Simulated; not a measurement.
# Sc on Au(100): change of the work function, part 2 of 7

Wanted: Δφ(θ) for Sc/Au(100), starting from the hollow site.

Plane-wave DFT, PBE, built-in PAW.

So far, work function, upper face (eV): step 2 (the clean slab) 5.09.

**3. Adsorbate added, k-mesh 4×4×1, coverage 0.111 ML**

System of this step: Sc/Au(100). The cell holds 37 atoms: 36 Au and 1 Sc. Cell: a = 8.655 Å, b = 8.655 Å, c = 26.795 Å, α = 90.0°, β = 90.0°, γ = 90.0°. Vacuum lies along c.

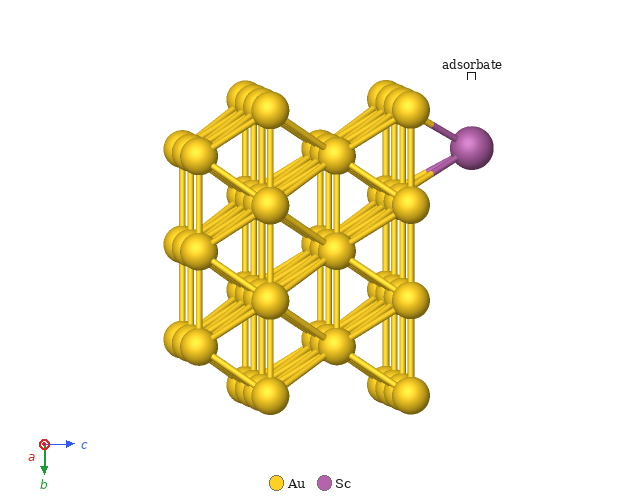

The cell of this step (gold yellow, scandium purple). Some periodic images of atoms are drawn too.

The clean slab as it ended is repeated in the plane and the adsorbate is set on one face; the cell's size fixes the coverage, and the k-mesh shrinks with it to keep the sampling density about even. Adsorbate and upper layers relax, since the dipole depends on the height.

Contents of input.yaml:

```yaml
crystal:
  lattice:
    - [8.6549870016, 0.0, 0.0]
    - [0.0, 8.6549870016, 0.0]
    - [0.0, 0.0, 26.7949634912]
  atoms:
    - { symbol: Au, position: [0.1666666667, 0.1666666667, 0.335884018] }
    - { symbol: Au, position: [0.0, 0.0, 0.4120177287] }
    - { symbol: Au, position: [0.1666666667, 0.1666666667, 0.4922181312] }
    - { symbol: Au, position: [0.0, 0.0, 0.5714757707] }
    - { symbol: Au, position: [0.1666666667, 0.5, 0.335884018] }
    - { symbol: Au, position: [0.0, 0.3333333333, 0.4120177287] }
    - { symbol: Au, position: [0.1666666667, 0.5, 0.4922181312] }
    - { symbol: Au, position: [0.0, 0.3333333333, 0.5714757707] }
    - { symbol: Au, position: [0.1666666667, 0.8333333333, 0.335884018] }
    - { symbol: Au, position: [0.0, 0.6666666667, 0.4120177287] }
    - { symbol: Au, position: [0.1666666667, 0.8333333333, 0.4922181312] }
    - { symbol: Au, position: [0.0, 0.6666666667, 0.5714757707] }
    - { symbol: Au, position: [0.5, 0.1666666667, 0.335884018] }
    - { symbol: Au, position: [0.3333333333, 0.0, 0.4120177287] }
    - { symbol: Au, position: [0.5, 0.1666666667, 0.4922181312] }
    - { symbol: Au, position: [0.3333333333, 0.0, 0.5714757707] }
    - { symbol: Au, position: [0.5, 0.5, 0.335884018] }
    - { symbol: Au, position: [0.3333333333, 0.3333333333, 0.4120177287] }
    - { symbol: Au, position: [0.5, 0.5, 0.4922181312] }
    - { symbol: Au, position: [0.3333333333, 0.3333333333, 0.5714757707] }
    - { symbol: Au, position: [0.5, 0.8333333333, 0.335884018] }
    - { symbol: Au, position: [0.3333333333, 0.6666666667, 0.4120177287] }
    - { symbol: Au, position: [0.5, 0.8333333333, 0.4922181312] }
    - { symbol: Au, position: [0.3333333333, 0.6666666667, 0.5714757707] }
    - { symbol: Au, position: [0.8333333333, 0.1666666667, 0.335884018] }
    - { symbol: Au, position: [0.6666666667, 0.0, 0.4120177287] }
    - { symbol: Au, position: [0.8333333333, 0.1666666667, 0.4922181312] }
    - { symbol: Au, position: [0.6666666667, 0.0, 0.5714757707] }
    - { symbol: Au, position: [0.8333333333, 0.5, 0.335884018] }
    - { symbol: Au, position: [0.6666666667, 0.3333333333, 0.4120177287] }
    - { symbol: Au, position: [0.8333333333, 0.5, 0.4922181312] }
    - { symbol: Au, position: [0.6666666667, 0.3333333333, 0.5714757707] }
    - { symbol: Au, position: [0.8333333333, 0.8333333333, 0.335884018] }
    - { symbol: Au, position: [0.6666666667, 0.6666666667, 0.4120177287] }
    - { symbol: Au, position: [0.8333333333, 0.8333333333, 0.4922181312] }
    - { symbol: Au, position: [0.6666666667, 0.6666666667, 0.5714757707] }
    - { symbol: Sc, position: [0.1666666667, 0.1666666667, 0.664115982] }
kpoints:
  mp_grid: { grid: [4, 4, 1] }
hamiltonian:
  xc: pbe
scf:
  occupations: { method: fermi_dirac, width: 0.1 }
  convergence: { dr2_threshold: 1.0e-08 }
efield:
  axis: 3
  dipole_correction: true
  ramp_position: 0.97
  ramp_width: 0.06
relax:
  f_tol: 0.02
  max_steps: 60
  constraints:
    - { sites: [0, 1, 4, 5, 8, 9, 12, 13, 16, 17, 20, 21, 24, 25, 28, 29, 32, 33] }
output:
  bader: true
  write_potential: true
  write_density: true
  volumetric_format: npy
```

The run is started by

```
> dft run input.yaml --threads 4 --pin off --max-ram 12288MiB --backend cpu --events-out ev --progress --plain --runs-dir out
```

Numbers of over 12 decimals in the logs are rounded to 6 here.

Log:

```text
[...]
Crystal: 37 atoms, lattice volume = 2007.179 Å³
Basis set: ecut = 420 eV, 39329 PW (Γ), exchange–correlation on 120×120×360 points (8 copies of the dense FFT grid, shifted against one another)
Bands: 417, of which v1, the nominal top of the filled ones, is band 348 counted from 1 (347 counted from 0)
Symmetry: 8 space group operations
[...]
k-points: 6 of 16
[...]
SCF iter   1: F=—  HF=-475502.747286 eV  |F-HF|=—  |Δ(HF+E_count)|=         —  Δρ=4.19e-3  dr2=2.55e0  ethr=1.77e-3  p=0.509 e·Å  D=4.59e-2 V/Å  ΔV_dip=-1.23 eV  dr2_dipole=2.71e-2  V_vac-E_F(+/−)=3.45/4.68 eV  ⟨swp⟩=6.7  Hψ=9892  notcnv=0  defer=158
[...]
SCF iter  12: F=-475502.689117 eV  HF=-475502.689117 eV  |F-HF|=1.72e-8  |Δ(HF+E_count)|=   2.44e-9  Δρ=2.35e-7  dr2=1.55e-9  ethr=1.44e-12  p=0.732 e·Å  D=6.60e-2 V/Å  ΔV_dip=-1.77 eV  dr2_dipole=8.20e-11  V_vac-E_F(+/−)=3.29/5.05 eV  ⟨swp⟩=9.7  Hψ=16088  notcnv=0
SCF 1 converged in 12 iterations: F = -475502.689117 eV  dr2 = 1.55e-9
[...]
relax step   1: F+E_penalty+E_count = -475502.68911713 eV  Δ(F+E_penalty+E_count) = +0.000e0 eV  max|allowed force component| = 2.681e0 eV/Å  Δτ_max = 0.0000 Å  (12 SCF iters, accepted)
[...]
SCF iter  10: F=-475503.359554 eV  HF=-475503.359554 eV  |F-HF|=4.12e-8  |Δ(HF+E_count)|=   6.60e-8  Δρ=3.99e-7  dr2=3.68e-9  ethr=1.44e-12  p=0.757 e·Å  D=6.82e-2 V/Å  ΔV_dip=-1.83 eV  dr2_dipole=3.36e-11  V_vac-E_F(+/−)=3.24/5.06 eV  ⟨swp⟩=9.7  Hψ=16065  notcnv=0
SCF 2 converged in 10 iterations: F = -475503.359554 eV  dr2 = 3.68e-9
relax step   2: F+E_penalty+E_count = -475503.35955427 eV  Δ(F+E_penalty+E_count) = -6.704e-1 eV  max|allowed force component| = 2.614e0 eV/Å  Δτ_max = 0.1950 Å  (10 SCF iters, accepted)
SCF iter   1: F=—  HF=-475503.931687 eV  |F-HF|=—  |Δ(HF+E_count)|=         —  Δρ=2.21e-3  dr2=8.98e-2  ethr=2.24e-4  p=0.757 e·Å  D=6.82e-2 V/Å  ΔV_dip=-1.83 eV  dr2_dipole=1.23e-2  V_vac-E_F(+/−)=3.23/5.06 eV  ⟨swp⟩=4.3  Hψ=5221  notcnv=0  defer=231
[...]
SCF iter  11: F=-475503.916728 eV  HF=-475503.916728 eV  |F-HF|=1.71e-8  |Δ(HF+E_count)|=   4.95e-9  Δρ=1.90e-7  dr2=8.72e-10  ethr=1.44e-12  p=0.764 e·Å  D=6.89e-2 V/Å  ΔV_dip=-1.85 eV  dr2_dipole=1.06e-10  V_vac-E_F(+/−)=3.22/5.07 eV  ⟨swp⟩=9.2  Hψ=15818  notcnv=0
SCF 3 converged in 11 iterations: F = -475503.916728 eV  dr2 = 8.72e-10
relax step   3: F+E_penalty+E_count = -475503.91672821 eV  Δ(F+E_penalty+E_count) = -5.572e-1 eV  max|allowed force component| = 2.030e0 eV/Å  Δτ_max = 0.1932 Å  (11 SCF iters, accepted)
[...]
relax step   4: F+E_penalty+E_count = -475504.26851156 eV  Δ(F+E_penalty+E_count) = -3.518e-1 eV  max|allowed force component| = 8.396e-1 eV/Å  Δτ_max = 0.1984 Å  (11 SCF iters, accepted)
[...]
relax step   5: F+E_penalty+E_count = -475504.38519425 eV  Δ(F+E_penalty+E_count) = -1.167e-1 eV  max|allowed force component| = 4.109e-1 eV/Å  Δτ_max = 0.1706 Å  (11 SCF iters, accepted)
[...]
relax step   6: F+E_penalty+E_count = -475504.39945972 eV  Δ(F+E_penalty+E_count) = -1.427e-2 eV  max|allowed force component| = 1.597e-1 eV/Å  Δτ_max = 0.0850 Å  (9 SCF iters, accepted)
SCF iter   1: F=—  HF=-475504.403870 eV  |F-HF|=—  |Δ(HF+E_count)|=         —  Δρ=3.04e-4  dr2=2.72e-3  ethr=1.60e-6  p=0.637 e·Å  D=5.74e-2 V/Å  ΔV_dip=-1.54 eV  dr2_dipole=2.32e-4  V_vac-E_F(+/−)=3.54/5.07 eV  ⟨swp⟩=3.5  Hψ=5621  notcnv=0  defer=221
[...]
SCF iter   7: F=-475504.402447 eV  HF=-475504.402447 eV  |F-HF|=6.11e-8  |Δ(HF+E_count)|=   1.31e-7  Δρ=5.96e-7  dr2=8.99e-9  ethr=1.44e-12  p=0.639 e·Å  D=5.76e-2 V/Å  ΔV_dip=-1.54 eV  dr2_dipole=2.06e-10  V_vac-E_F(+/−)=3.53/5.07 eV  ⟨swp⟩=8.0  Hψ=17699  notcnv=0
SCF 7 converged in 7 iterations: F = -475504.402447 eV  dr2 = 8.99e-9
relax step   7: F+E_penalty+E_count = -475504.40244702 eV  Δ(F+E_penalty+E_count) = -2.987e-3 eV  max|allowed force component| = 6.825e-3 eV/Å  Δτ_max = 0.0086 Å  (7 SCF iters, accepted)
NSCF: frozen V_eff on 6 k-points
the search or the solves at the SCF's close seem to have found levels that the self-consistency loop had missed (the run counts 3). By its estimate they hold under 1e-12 electrons; where the run keeps them, the occupations were computed again with them
[...]
SCF converged after 7 iterations
Free energy (F): -475504.402447 eV
[...]
Internal energy: -475503.945052 eV  (E = F + TS)
E sigma→0 (E₀):  -475504.173750 eV
Entropy (-TS):   -0.457395 eV (-12.362 meV/atom)
Fermi energy:    3.454907 eV
Dipole field:    D = 0.057629 V/Å  (p = 0.639244 e·Å, saw-weighted, corrected)
Work function:   Φ+ = 3.5296 eV   Φ− = 5.0738 eV
[...]
--- Forces (eV/Å), atoms counted from 1 ---
  atom   1  Au    -0.00000000     0.00000000    -0.31806365
  atom   2  Au     0.00379083     0.00379083     0.36256649
  atom   3  Au     0.00000000     0.00000000     0.00682500
  atom   4  Au     0.00014085     0.00014085    -0.00321538
  atom   5  Au     0.00000000    -0.00297228    -0.31762846
  atom   6  Au     0.00379083    -0.00379083     0.36256649
  atom   7  Au     0.00000000    -0.00006149    -0.00064627
  atom   8  Au     0.00014085    -0.00014085    -0.00321538
  atom   9  Au     0.00000000     0.00297228    -0.31762846
  atom  10  Au     0.01705011     0.00000000     0.33032892
  atom  11  Au     0.00000000     0.00006149    -0.00064627
  atom  12  Au    -0.00108122     0.00000000     0.00087355
  atom  13  Au    -0.00297228     0.00000000    -0.31762846
  atom  14  Au    -0.00379083     0.00379083     0.36256649
  atom  15  Au    -0.00006149     0.00000000    -0.00064627
  atom  16  Au    -0.00014085     0.00014085    -0.00321538
  atom  17  Au     0.00215806     0.00215806    -0.35680478
  atom  18  Au    -0.00379083    -0.00379083     0.36256649
  atom  19  Au     0.00027609     0.00027609     0.00012307
  atom  20  Au    -0.00014085    -0.00014085    -0.00321538
  atom  21  Au     0.00215806    -0.00215806    -0.35680478
  atom  22  Au    -0.01705011     0.00000000     0.33032892
  atom  23  Au     0.00027609    -0.00027609     0.00012307
  atom  24  Au     0.00108122     0.00000000     0.00087355
  atom  25  Au     0.00297228     0.00000000    -0.31762846
  atom  26  Au     0.00000000     0.01705011     0.33032892
  atom  27  Au     0.00006149     0.00000000    -0.00064627
  atom  28  Au     0.00000000    -0.00108122     0.00087355
  atom  29  Au    -0.00215806     0.00215806    -0.35680478
  atom  30  Au     0.00000000    -0.01705011     0.33032892
  atom  31  Au    -0.00027609     0.00027609     0.00012307
  atom  32  Au     0.00000000     0.00108122     0.00087355
  atom  33  Au    -0.00215806    -0.00215806    -0.35680478
  atom  34  Au     0.00000000     0.00000000     0.24721209
  atom  35  Au    -0.00027609    -0.00027609     0.00012307
  atom  36  Au     0.00000000     0.00000000    -0.00243442
  atom  37  Sc     0.00000000     0.00000000     0.00406594
  max |Σ_I F_I| component: 6.48e-6 eV/Å
--- Band table (eV; the first three rows and the last of 6) ---
  k-point 0: bands = [... 344 lower, 2.5878, 2.5878, 2.7996, 2.8135, 2.9506, 3.1039, 3.1039, 3.2864, ... 65 higher]
  k-point 1: bands = [... 344 lower, 2.6617, 2.7724, 2.9671, 2.9856, 3.0722, 3.5458, 3.6405, 3.9330, ... 65 higher]
  k-point 2: bands = [... 344 lower, 3.2423, 3.2951, 3.2970, 3.3727, 3.4491, 3.6102, 3.6460, 3.6882, ... 65 higher]
  k-point 5: bands = [... 344 lower, 3.7901, 3.8318, 3.8508, 3.8508, 3.8592, 3.9041, 4.1113, 4.1113, ... 65 higher]
--- Relaxed structure (7 steps of the walk, 7 accepted, 0 SCFs on fresh bases) ---
  F+E_penalty+E_count = -475504.40244702 eV   max|allowed force component| = 6.825e-3 eV/Å
  atoms:
    - { symbol: Au, position: [0.166667, 0.166667, 0.335884] }
    - { symbol: Au, position: [1.6666659794015238e-11, 1.6666659794015238e-11, 0.412018] }
    - { symbol: Au, position: [0.166667, 0.166667, 0.493096] }
    - { symbol: Au, position: [-0.00817852, -0.00817852, 0.575578] }
    - { symbol: Au, position: [0.166667, 0.500000, 0.335884] }
    - { symbol: Au, position: [1.6666659794015238e-11, 0.333333, 0.412018] }
    - { symbol: Au, position: [0.166667, 0.498414, 0.492360] }
    - { symbol: Au, position: [-0.00817852, 0.341512, 0.575578] }
    - { symbol: Au, position: [0.166667, 0.833333, 0.335884] }
    - { symbol: Au, position: [1.6666659794015238e-11, 0.666667, 0.412018] }
    - { symbol: Au, position: [0.166667, 0.834919, 0.492360] }
    - { symbol: Au, position: [-0.000365641, 0.666667, 0.572055] }
    - { symbol: Au, position: [0.500000, 0.166667, 0.335884] }
    - { symbol: Au, position: [0.333333, 1.6666659794015238e-11, 0.412018] }
    - { symbol: Au, position: [0.498414, 0.166667, 0.492360] }
    - { symbol: Au, position: [0.341512, -0.00817852, 0.575578] }
    - { symbol: Au, position: [0.500000, 0.500000, 0.335884] }
    - { symbol: Au, position: [0.333333, 0.333333, 0.412018] }
    - { symbol: Au, position: [0.499842, 0.499842, 0.491813] }
    - { symbol: Au, position: [0.341512, 0.341512, 0.575578] }
    - { symbol: Au, position: [0.500000, 0.833333, 0.335884] }
    - { symbol: Au, position: [0.333333, 0.666667, 0.412018] }
    - { symbol: Au, position: [0.499842, 0.833491, 0.491813] }
    - { symbol: Au, position: [0.333699, 0.666667, 0.572055] }
    - { symbol: Au, position: [0.833333, 0.166667, 0.335884] }
    - { symbol: Au, position: [0.666667, 1.6666659794015238e-11, 0.412018] }
    - { symbol: Au, position: [0.834919, 0.166667, 0.492360] }
    - { symbol: Au, position: [0.666667, -0.000365641, 0.572055] }
    - { symbol: Au, position: [0.833333, 0.500000, 0.335884] }
    - { symbol: Au, position: [0.666667, 0.333333, 0.412018] }
    - { symbol: Au, position: [0.833491, 0.499842, 0.491813] }
    - { symbol: Au, position: [0.666667, 0.333699, 0.572055] }
    - { symbol: Au, position: [0.833333, 0.833333, 0.335884] }
    - { symbol: Au, position: [0.666667, 0.666667, 0.412018] }
    - { symbol: Au, position: [0.833491, 0.833491, 0.491813] }
    - { symbol: Au, position: [0.666667, 0.666667, 0.571282] }
    - { symbol: Sc, position: [0.166667, 0.166667, 0.633003] }
--- Bader charges: 37 sites ---
  site symbol  charge [e]  shift [e]
     0     Au     -0.0377     0.0000
     1     Au      0.0402     0.0000
     2     Au      0.0027     0.0000
     3     Au     -0.3323     0.0001
     4     Au     -0.0365     0.0000
     5     Au      0.0402     0.0000
     6     Au      0.0137     0.0000
     7     Au     -0.3324     0.0001
     8     Au     -0.0365     0.0000
     9     Au      0.0409     0.0000
    10     Au      0.0137     0.0000
    11     Au     -0.0642     0.0000
    12     Au     -0.0365     0.0000
    13     Au      0.0402     0.0000
    14     Au      0.0137     0.0000
    15     Au     -0.3323     0.0001
    16     Au     -0.0343     0.0000
    17     Au      0.0402     0.0000
    18     Au      0.0124     0.0000
    19     Au     -0.3323     0.0001
    20     Au     -0.0343     0.0000
    21     Au      0.0409     0.0000
    22     Au      0.0124     0.0000
    23     Au     -0.0642     0.0000
    24     Au     -0.0365     0.0000
    25     Au      0.0409     0.0000
    26     Au      0.0137     0.0000
    27     Au     -0.0642     0.0000
    28     Au     -0.0343     0.0000
    29     Au      0.0409     0.0000
    30     Au      0.0124     0.0000
    31     Au     -0.0642     0.0000
    32     Au     -0.0343     0.0000
    33     Au      0.0342     0.0000
    34     Au      0.0124     0.0000
    35     Au     -0.0456     0.0000
    36     Sc      1.4873     0.0003
  estimated error of the sums over rays = 4.1e-4 e
```

Run time: 28 min. Hardware: 4 threads of Arm Neoverse V1, shared host; peak memory 8.8 GiB; 1.9 h of CPU time.

The steps of the relaxation:

```
step  energy less that of the first step (eV)  largest force component (eV/Å)
   1                                   0.0000                          2.6806
   2                                  -0.6704                          2.6136
   3                                  -1.2276                          2.0296
   4                                  -1.5794                          0.8396
   5                                  -1.6961                          0.4109
   6                                  -1.7103                          0.1597
   7                                  -1.7133                          0.0068
```

Forces are held to the 8 operations that the run works with; a distortion that breaks them can't arise in this run.

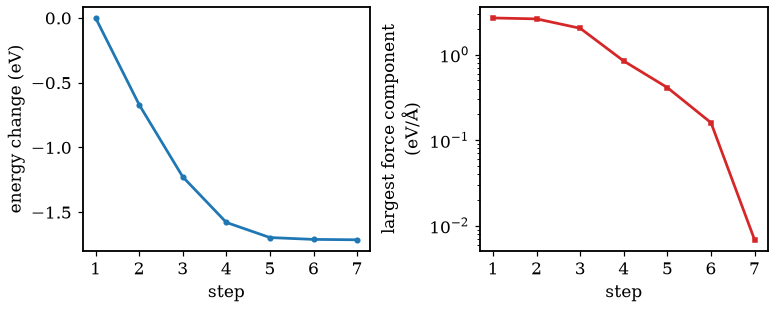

Energy and largest force along the relaxation.

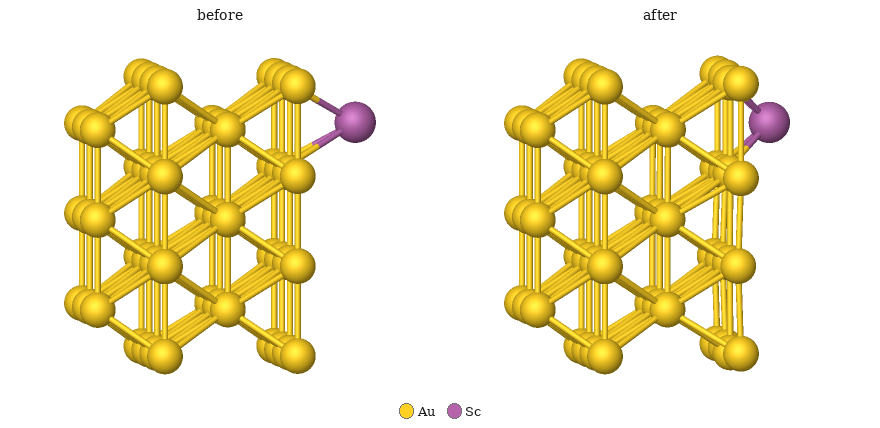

Before and after, at one scale.

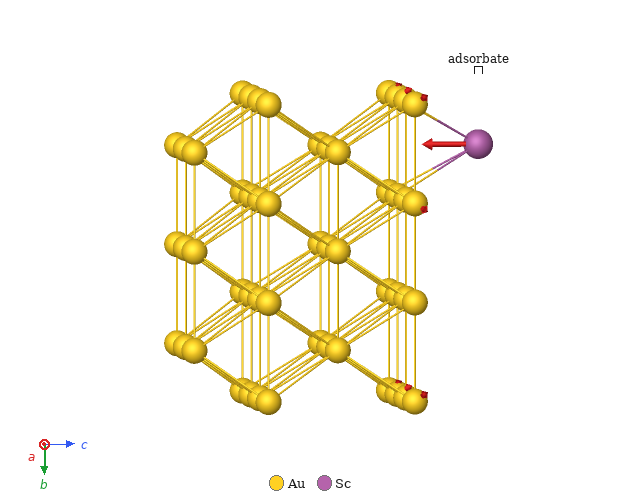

Displacements in the relaxation, exaggerated; the longest in the cell stands for 0.83 Å. Some periodic images of atoms are drawn too.

The atoms that moved most (Å):

```
atom      dx      dy      dz  length
Sc37   0.000   0.000  -0.834   0.834
 Au4  -0.071  -0.071   0.110   0.149
 Au8  -0.071   0.071   0.110   0.149
Au16   0.071  -0.071   0.110   0.149
Au20   0.071   0.071   0.110   0.149
 Au3   0.000   0.000   0.024   0.024
Au12  -0.003   0.000   0.016   0.016
Au28   0.000  -0.003   0.016   0.016
```

The relaxed structure:

```xyz
37
Lattice="8.6550 0.0000 0.0000 0.0000 8.6550 0.0000 0.0000 0.0000 26.7950" Properties=species:S:1:pos:R:3
Au    1.4425    1.4425    9.0000
Au    0.0000    0.0000   11.0400
Au    1.4425    1.4425   13.2125
Au   -0.0708   -0.0708   15.4226
Au    1.4425    4.3275    9.0000
Au    0.0000    2.8850   11.0400
Au    1.4425    4.3138   13.1928
Au   -0.0708    2.9558   15.4226
Au    1.4425    7.2125    9.0000
Au    0.0000    5.7700   11.0400
Au    1.4425    7.2262   13.1928
Au   -0.0032    5.7700   15.3282
Au    4.3275    1.4425    9.0000
Au    2.8850    0.0000   11.0400
Au    4.3138    1.4425   13.1928
Au    2.9558   -0.0708   15.4226
Au    4.3275    4.3275    9.0000
Au    2.8850    2.8850   11.0400
Au    4.3261    4.3261   13.1781
Au    2.9558    2.9558   15.4226
Au    4.3275    7.2125    9.0000
Au    2.8850    5.7700   11.0400
Au    4.3261    7.2139   13.1781
Au    2.8882    5.7700   15.3282
Au    7.2125    1.4425    9.0000
Au    5.7700    0.0000   11.0400
Au    7.2262    1.4425   13.1928
Au    5.7700   -0.0032   15.3282
Au    7.2125    4.3275    9.0000
Au    5.7700    2.8850   11.0400
Au    7.2139    4.3261   13.1781
Au    5.7700    2.8882   15.3282
Au    7.2125    7.2125    9.0000
Au    5.7700    5.7700   11.0400
Au    7.2139    7.2139   13.1781
Au    5.7700    5.7700   15.3075
Sc    1.4425    1.4425   16.9613
```

Numbers from this step:

* energy at zero smearing: -475504.1737 eV
* work function, upper face: 3.530 eV
* work function, lower face: 5.074 eV
* dipole along the normal: 0.6392 e·Å
* step between the vacuum levels: -1.544 eV

Running mean over 2.04 Å of the planar mean; the ramp of the sawtooth is left out. The electron's electrostatic potential energy less the Fermi level by z:

```
z (Å)  electron's electrostatic potential energy less the Fermi level (eV)
    4                                                                 5.07
    6                                                                 5.03
    8                                                                -1.97
   10                                                                -8.51
   12                                                                -7.69
   14                                                                -7.45
   16                                                                -6.01
   18                                                                 3.05
   20                                                                 3.52
   22                                                                 3.53
```

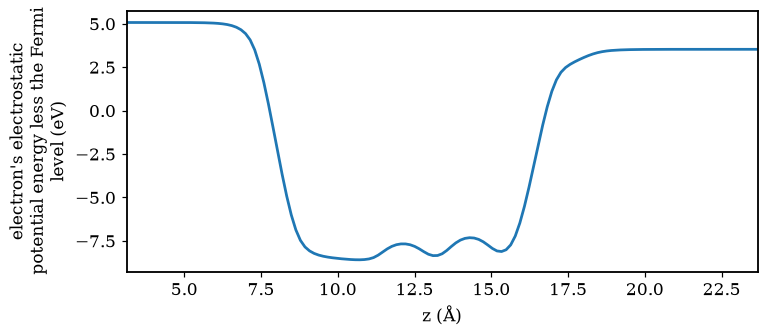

Electron's electrostatic potential energy less the Fermi level, plotted against z.

The relaxation took 7 steps and lowered the energy by 1.7 eV; the largest force on the free atoms ends at 0.0068 eV/Å.

The covered face has 3.53 eV, -1.56 eV against the clean one; the bare back face has moved by +0.03 eV, a measure of how thin the slab is.

(Part 2 of 7 ends here.)

[Logs are printed without paths, hosts, clocks, repeated set-up lines and the standing remarks that a program may print on its own settings, such as how far it seeks lower states.]

[Hosts, paths, dates, database ids (printed as entryN), source tags and the programs' standing remarks are cut or masked in the printed files.]

[Maps of the electrostatic potential energy from the program leave out the sawtooth potential of an applied field or a dipole correction, so their vacuum need not be flat; planar profiles and work functions include it.]
